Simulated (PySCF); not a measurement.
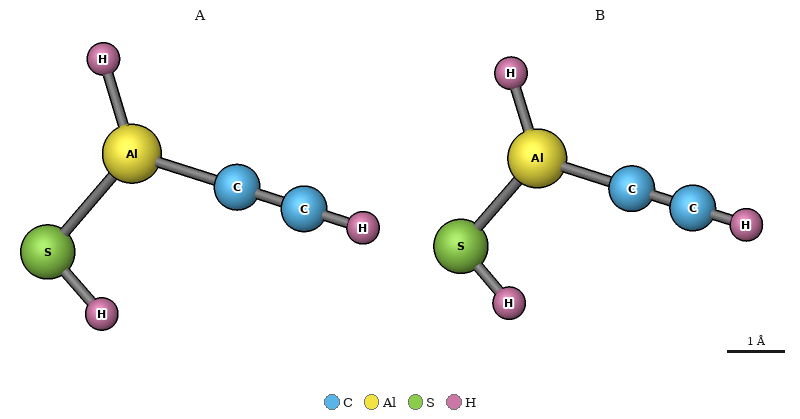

Two geometries of C₂H₃AlS, drawn at one scale. One is the start of a relaxation, the other its converged end. The picture is a ball-and-stick view, seen at a tilt.

The calculation used RKS PBE-D4/def2-SVP, density fitting in PySCF. 

Which geometry has the lower energy?

Structure B is the relaxed one. An H atom moves most after the best rigid fit: 0.33 Å. Largest moves by element: H 0.33 Å, S 0.28 Å, C 0.22 Å, Al 0.13 Å. Near-neighbour distances that change, for instance: Al–S 2.437 → 2.195 Å, Al–C 2.129 → 1.913 Å, Al–H 1.761 → 1.586 Å, H–S 1.506 → 1.364 Å. Over 11 geometry steps the energy falls by 1.728 eV. Cost: 59 s on 2 threads of Intel Xeon @ 2.60GHz, with other jobs on the host.
